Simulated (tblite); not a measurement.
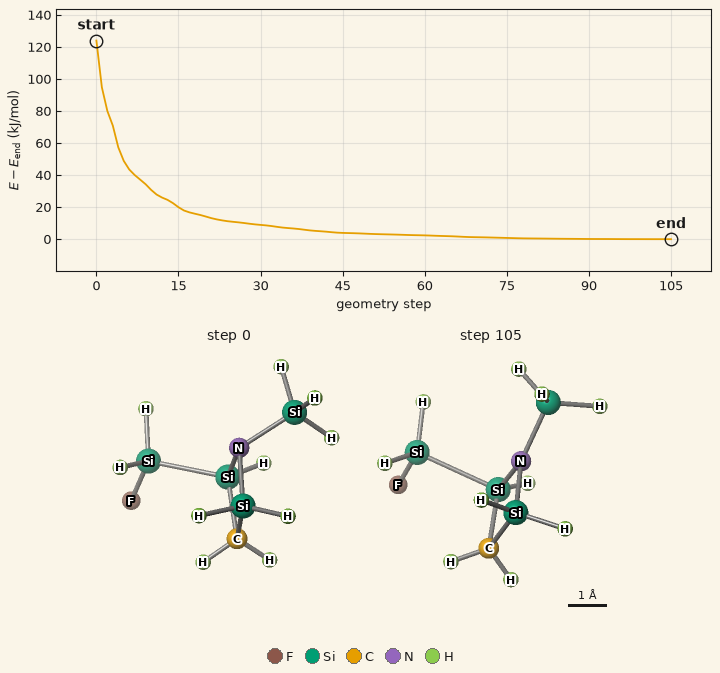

First and last geometry of a relaxation of CH₁₀FNSi₄ (charge +1, multiplicity 2), with the history of the run. A ball-and-stick model, seen at a tilt.

Computed with GFN2-xTB geometry optimisation, gas phase in tblite 0.8.0. 

Q: Read the history and describe the run.

A: It converged. The largest moves after the best rigid fit, 0.96 Å, are those of H atoms. Largest moves by element: H 0.96 Å, N 0.74 Å, Si 0.45 Å, F 0.45 Å, C 0.39 Å. Near-neighbour distances that change, for instance: Si–Si 2.898 → 3.203 Å, Si–Si 2.250 → 2.416 Å, C–Si 1.841 → 1.914 Å, F–Si 1.661 → 1.594 Å. Bond angles that change, for instance: Si–N–Si 108.6° → 132.7°, C–Si–H 115.4° → 128.5°, H–Si–H 107.8° → 120.4°. After 105 geometry steps the energy has fallen by 124.0 kJ/mol. The run took 2 s on 1 thread of Arm Neoverse N1 (shared host).
